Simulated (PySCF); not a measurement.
## C4H10O: NMR shielding calculation

The run: NMR shielding calculation of C4H10O. Method and program: GIAO PBE0/pcSseg-1 NMR shielding, non-relativistic, gas phase (PySCF 2.14.0).

The geometry comes from this level: GFN2-xTB, MD frame at 2206.5 fs, 150 K. Figures and captions count atoms from 1; the log counts them from 0 in places.

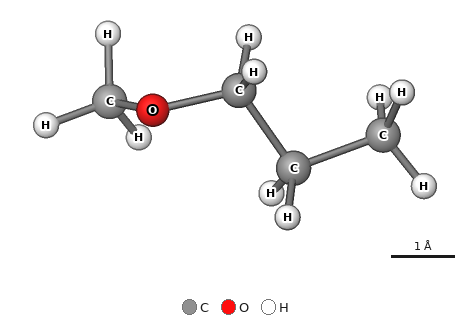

*The structure as given in the input (ball-and-stick view, seen at a tilt).*

Bond lengths as drawn: C–C 1.54 to 1.56 Å, C–H 1.05 to 1.13 Å and C–O 1.41 to 1.43 Å.

### Key numbers

- outcome: converged
- total energy: −233.333112 hartree
- HOMO: −7.04 eV
- LUMO: 1.46 eV
- dipole moment: 1.34 D
- isotropic shielding, C: 108.7 to 174.8 ppm
- isotropic shielding, O: 304.5 ppm
- isotropic shielding, H: 27.1 to 31.5 ppm
- hardware: 1 CPU thread, shared host
- wall time: 9.1 s
- peak memory: 0.65 GiB

### Input file
```
{"job": {"kind": "nmr", "xc": "PBE0", "basis": "pcSseg-1", "pop": false}, "charge": 0, "multiplicity": 1}
C     -1.238104     0.679236    -1.703454
C     -0.828317     1.765390    -0.693174
C     -0.038306     1.041645     0.443641
O      0.614929     1.965184     1.278156
C      1.921324     2.386592     0.876752
H     -1.683177    -0.195637    -1.145361
H     -0.335572     0.340839    -2.163215
H     -1.873053     1.098728    -2.426872
H     -0.170430     2.438710    -1.215280
H     -1.624900     2.356316    -0.281189
H     -0.719051     0.497923     1.058949
H      0.716077     0.357775     0.043967
H      2.639789     1.524478     0.907332
H      2.148889     3.145765     1.656656
H      1.958878     2.802933    -0.149695
```

The first line tells a small driver script what to run in PySCF; the rest is the geometry in Å.

Launched with:
```bash
OMP_NUM_THREADS=1 python <driver script> task.json out
```

### The program's output
```
coarse grid: 11632 points
cycle   1  E = -233.2233963242  dE =  3.075e-01  |g| = 5.727e-01  |ddm| = 3.092e+00
cycle   2  E = -233.1677659574  dE =  5.563e-02  |g| = 8.047e-01  |ddm| = 1.213e+00
cycle   3  E = -233.2895965786  dE = -1.218e-01  |g| = 8.289e-02  |ddm| = 7.798e-01
cycle   4  E = -233.2907457232  dE = -1.149e-03  |g| = 3.180e-02  |ddm| = 7.100e-02
cycle   5  E = -233.2909810539  dE = -2.353e-04  |g| = 4.179e-03  |ddm| = 2.667e-02
cycle   6  E = -233.2909844931  dE = -3.439e-06  |g| = 1.136e-03  |ddm| = 3.621e-03
final grid: 109760 points
cycle   7  E = -233.3330845737  dE = -2.486e-05  |g| = 1.159e-02  |ddm| = 2.072e-02
cycle   8  E = -233.3330594723  dE =  2.510e-05  |g| = 1.658e-02  |ddm| = 1.777e-02
cycle   9  E = -233.3331111772  dE = -5.170e-05  |g| = 1.393e-03  |ddm| = 1.102e-02
cycle  10  E = -233.3331115963  dE = -4.191e-07  |g| = 1.272e-04  |ddm| = 1.313e-03
cycle  11  E = -233.3331115996  dE = -3.318e-09  |g| = 3.876e-05  |ddm| = 1.396e-04
cycle  12  E = -233.3331115999  dE = -3.083e-10  |g| = 1.528e-05  |ddm| = 4.052e-05
```

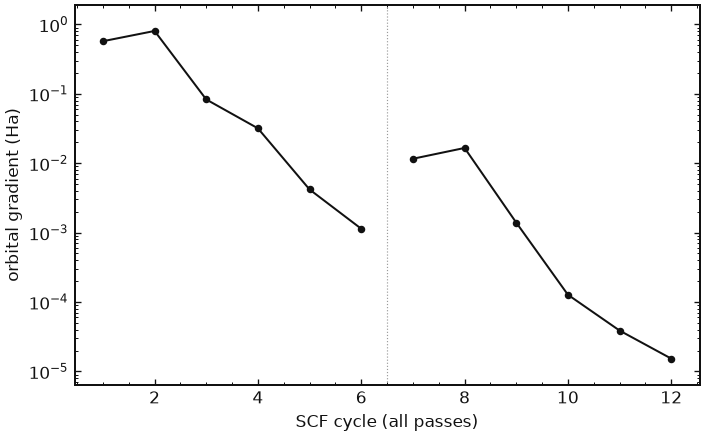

*Convergence of the self-consistent field: orbital gradient against the SCF cycle. The dotted line marks the change from a coarse to the final integration grid.*

The first 6 cycles use a coarse grid, the final grid takes over at cycle 7, and the field converges after 12 cycles in all.

```
converged SCF energy = -233.3331115999

GIAO shielding tensors (ppm)
atom      isotropic    diamagn.    paramagn.     s11        s22        s33       span
  0 C      174.819     249.844     -75.025    167.208    170.447    186.803     19.595
  1 C      163.698     251.566     -87.868    146.228    168.422    176.442     30.214
  2 C      108.704     246.763    -138.058     71.660     91.525    162.928     91.268
  3 O      304.531     394.220     -89.689    268.178    302.219    343.196     75.018
  4 C      121.702     244.676    -122.974     86.137    101.799    177.168     91.031
  5 H       30.303      30.417      -0.114     26.020     28.683     36.206     10.186
  6 H       31.473      32.492      -1.019     27.003     30.132     37.284     10.280
  7 H       31.290      29.740       1.550     26.651     28.592     38.627     11.976
  8 H       30.385      32.733      -2.349     26.320     30.027     34.807      8.488
  9 H       30.757      31.506      -0.749     26.751     29.233     36.286      9.535
 10 H       28.208      32.752      -4.544     23.800     29.197     31.625      7.825
 11 H       28.978      34.234      -5.256     24.515     29.979     32.440      7.925
 12 H       27.895      28.987      -1.092     24.178     26.014     33.493      9.315
 13 H       27.124      26.556       0.568     22.885     24.986     33.500     10.615
 14 H       27.869      28.960      -1.091     24.110     26.673     32.825      8.715
```

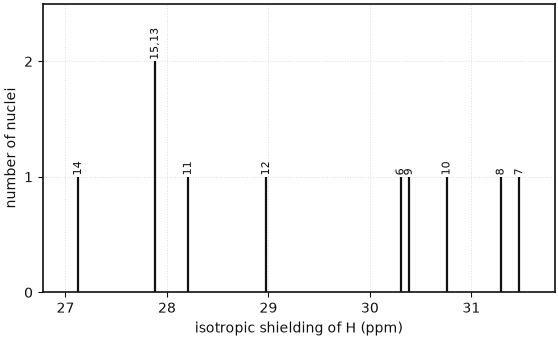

*Isotropic shieldings of the hydrogen nuclei in this fixed geometry, labelled by atom number; shielding grows to the right, so chemical shift grows to the left.*

The least shielded is H14 (27.1 ppm), the most shielded H7 (31.5 ppm).

Hardware: one thread of AMD EPYC 7B13. The machine was shared with other jobs.
